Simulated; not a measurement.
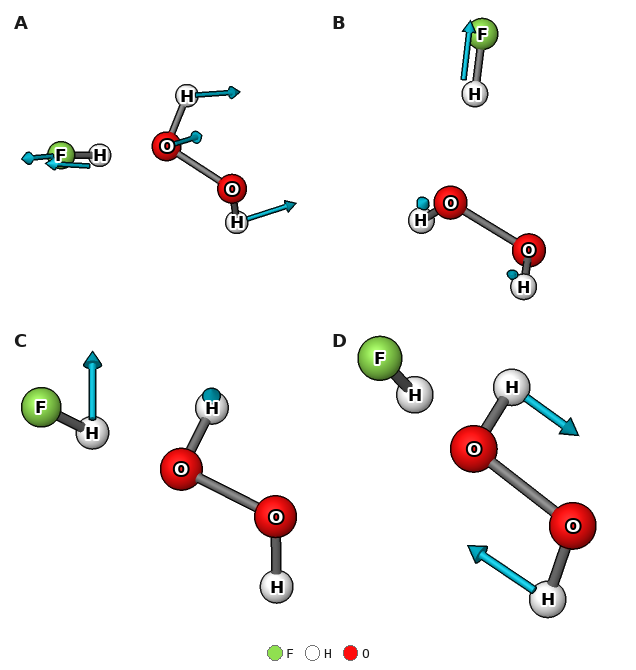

4 normal modes of one molecule or complex, as arrows. Harmonic vibrations computed with RKS PBE0-D4/def2-TZVP at a stationary point of the same level.

Question: Match the panels to the wavenumbers 221 cm⁻¹, 748 cm⁻¹, 1474 cm⁻¹, 3774 cm⁻¹.

Answer: A: 221 cm⁻¹
B: 3774 cm⁻¹, F–H stretching
C: 748 cm⁻¹
D: 1474 cm⁻¹, H–O–O bending

Time and hardware: the PBE0-D4/def2-TZVP vibrational analysis behind this (6 atoms in its input) needed 28 s of wall time on 2 threads of Arm Neoverse V1. The host was shared, and the program was a development build.
